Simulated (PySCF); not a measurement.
## Electronic structure of C4H12Si (Si(tBu)H3) in real space

```xyz
17

Si    0.0142    0.0127   -1.7874
C    -0.0042   -0.0010    0.1179
C    -1.4437    0.1762    0.6078
C     0.8667    1.1493    0.6312
C     0.5545   -1.3388    0.6102
H    -1.4774    0.1649    1.7119
H    -1.8762    1.1334    0.2747
H    -2.1029   -0.6321    0.2512
H     0.4905    2.1299    0.2974
H     1.9116    1.0573    0.2931
H     0.8772    1.1593    1.7358
H     1.5913   -1.5000    0.2733
H    -0.0495   -2.1905    0.2585
H     0.5580   -1.3695    1.7144
H     1.4189   -0.1031   -2.2933
H    -0.5755    1.2864   -2.3092
H    -0.7821   -1.1349   -2.3271
```

Geometry: PBE0-D3(BJ)/def2-SVP.

The calculation used PBE0/pcSseg-1, SCF density, gas phase, non-relativistic (PySCF).

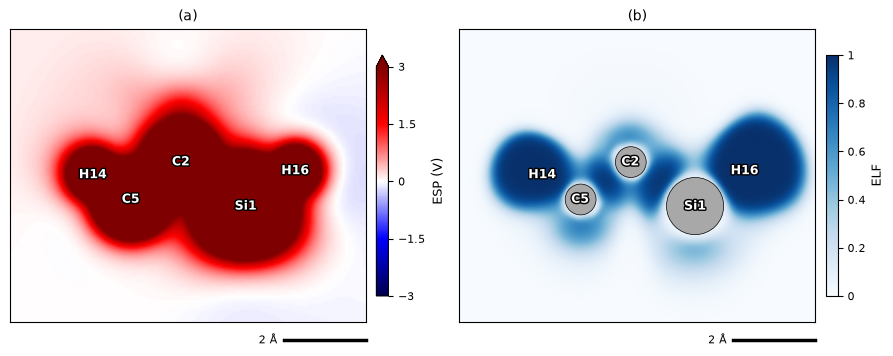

Figure 1. (a) electrostatic potential; (b) ELF on the plane of atoms C2, C5 and H14. Grey discs cover the atomic cores in the ELF map.

**What does the map show?**

The section cuts through Si, C and H sites. C–C (1.53 Å): the ELF peaks at about 0.95 between the atoms (a shared electron pair). C–Si (1.91 Å): the ELF peaks at about 0.95 between the atoms; localised, covalent bonding. C–H (1.10 Å): the ELF climbs to about 1 towards the hydrogen, as it does in any bond to H: an ordinary covalent bond to hydrogen. Si–H (1.50 Å): the ELF climbs to about 1 towards the hydrogen. The potential has no marked negative region in this plane.

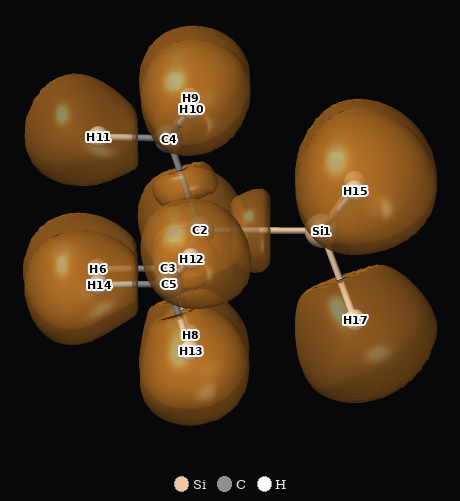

Figure 2. Isosurface of the ELF at 0.75 (orange), seen from one side. Core shells and regions of very low density are left out.

**Where are the electrons localised?**

The ELF exceeds this value in three regions between bonded C–C atoms (shared pairs), one region between bonded C–Si atoms (shared pairs) and twelve regions around hydrogen nuclei.

Time and hardware: the PBE0/pcSseg-1 NMR shielding run behind this (17 atoms in its input) took 23 s (wall time) on one thread of Arm Neoverse V1, with a peak memory of 0.88 GiB. The host was shared with other jobs, which can slow a run.
